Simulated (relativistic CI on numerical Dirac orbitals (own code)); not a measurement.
## Relativistic CI calculation, with input and output: Ra⁵⁺

- system: Ra⁵⁺.
- method: non-relativistic limit (c times 1000) of the Dirac-Coulomb CI, KLI orbitals optimised for each configuration, valence Slater integrals scaled by 0.85, P86 correlation energy added to each configuration (relativistic CI on numerical Dirac orbitals, in-house)

### Results in brief

- outcome: converged
- lowest level: 6s² 6p³ ⁴S°₃/₂
- first excited level: 6s² 6p³ ²D°₃/₂, 14,100 cm⁻¹
- levels computed: 10228
- SCF iterations: 445
- hardware: 1 thread of Intel Xeon @ 2.90GHz (Ice Lake), 64 GiB of memory available, shared host
- wall time: 23 s

### Notes

Relativity is left out, which matters for an atom this heavy. Limits: configurations can be misplaced by up to about 7 % of their energy; low levels that differ in the count of f electrons can be misplaced by several ten thousand cm⁻¹; only a limited list of configurations is included, so lower levels can be missing.

### Input
```
atom Ra  Z=88  charge=5  electrons=83
nucleus A=226  rms_radius_fm=5.7211
hamiltonian dirac-coulomb  breit=off  qed=off  c_scale=1000
orbitals kli  potential=per-configuration
slater_scale 0.85
correlation p86
mixing on
configurations
  [Xe] 4f14 5d10 6s2 6p3
  [Xe] 4f14 5d10 6s 6p4
  [Xe] 4f14 5d10 6s2 6p2 6d
  [Xe] 4f14 5d10 6p5
  [Xe] 4f14 5d10 5f 6s2 6p2
  [Xe] 4f14 5d10 6s2 6p2 6f
  [Xe] 4f14 5d10 6s 6p3 6d
  [Xe] 4f14 5d10 6s2 6p2 7s
  [Xe] 4f14 5d10 6s2 6p2 6g
  [Xe] 4f14 5d10 6s2 6p2 7p
  [Xe] 4f14 5d10 5f 6s2 6p 6d
  [Xe] 4f14 5d10 6s 6p3 6f
  [Xe] 4f14 5d10 6s2 6p2 7d
  [Xe] 4f14 5d10 5f 6s 6p3
  [Xe] 4f14 5d10 6s2 6p2 8s
  [Xe] 4f14 5d10 6s 6p3 6g
  [Xe] 4f14 5d10 6s2 6p2 8p
  [Xe] 4f14 5d10 5f2 6s 6p2
  [Xe] 4f14 5d10 6s2 6p 6d 6f
  [Xe] 4f14 5d10 5g 6s2 6p2
  [Xe] 4f14 5d10 5f 6s2 6p 7s
  [Xe] 4f14 5d10 6s 6p2 6d2
  [Xe] 4f14 5d9 5f 6s2 6p3
  [Xe] 4f14 5d10 6s 6p3 7s
  [Xe] 4f14 5d10 5f 6p4
  [Xe] 4f14 5d10 6p4 7s
  [Xe] 4f14 5d10 5f 5g 6s2 6p
  [Xe] 4f14 5d10 5f2 6s2 6p
  [Xe] 4f14 5d10 5f2 6s2 6d
  [Xe] 4f14 5d10 5f3 6s2
  [Xe] 4f14 5d10 5f2 6s2 6f
  [Xe] 4f14 5d10 5f2 6s 6p 6d
  [Xe] 4f14 5d10 5f2 6s2 7s
  [Xe] 4f14 5d10 6s2 6p 6d2
  [Xe] 4f14 5d10 6s2 6d3
  [Xe] 4f14 5d10 5f 6s2 6d2
  [Xe] 4f14 5d10 6s2 6d2 6f
  [Xe] 4f14 5d10 6s 6p 6d3
  [Xe] 4f14 5d10 6s2 6d2 7s
  [Xe] 4f14 5d10 5f2 6p3
  [Xe] 4f14 5d10 5f2 6p2 6d
  [Xe] 4f14 5d10 5f3 6p2
  [Xe] 4f14 5d10 5f2 6p2 6f
  [Xe] 4f14 5d10 5f2 6p2 7s
  [Xe] 4f14 5d10 6s2 6p 6f2
  [Xe] 4f14 5d10 6s2 6d 6f2
  [Xe] 4f14 5d10 5f 6s2 6f2
  [Xe] 4f14 5d10 6s2 6f3
  [Xe] 4f14 5d10 6s 6p 6d 6f2
  [Xe] 4f14 5d10 6s2 6f2 7s
end
```

The run was one of a batch that the task file lists, launched with:
```bash
python <driver script> task.json out
```

The program writes its results to a structured record and prints no log; tables and figures of this report are taken from that record.

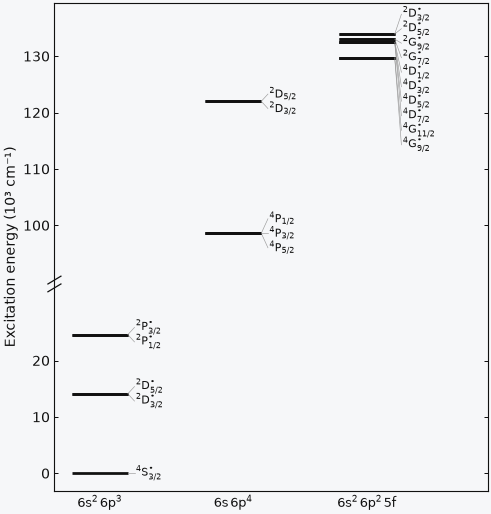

**Figure 1.** Level diagram of Ra⁵⁺ (radium, Z = 88). The lowest level is 6s² 6p³ ⁴S°₃/₂. The first excited level, 6s² 6p³ ²D°₃/₂, lies at 14,100 cm⁻¹. The lowest level of opposite parity, 6s 6p⁴ ⁴P₅/₂, is at 98,600 cm⁻¹. The levels are close to LS coupling (mean leading weight 96 % in LS and 56 % in jj).

```tsv
Configuration	Level	E (cm⁻¹)
6s² 6p³	⁴S°₃/₂	0
6s² 6p³	²D°₃/₂	14,100
6s² 6p³	²D°₅/₂	14,100
6s² 6p³	²P°₁/₂	24,590
6s² 6p³	²P°₃/₂	24,590
6s 6p⁴	⁴P₅/₂	98,590
6s 6p⁴	⁴P₃/₂	98,590
6s 6p⁴	⁴P₁/₂	98,590
6s 6p⁴	²D₃/₂	122,000
6s 6p⁴	²D₅/₂	122,000
6s² 6p² 5f	⁴G°₅/₂	129,700
6s² 6p² 5f	⁴G°₇/₂	129,700
6s² 6p² 5f	⁴G°₉/₂	129,700
6s² 6p² 5f	⁴G°₁₁/₂	129,700
6s² 6p² 5f	⁴D°₇/₂	132,500
6s² 6p² 5f	⁴D°₅/₂	132,500
6s² 6p² 5f	⁴D°₃/₂	132,500
6s² 6p² 5f	⁴D°₁/₂	132,500
```
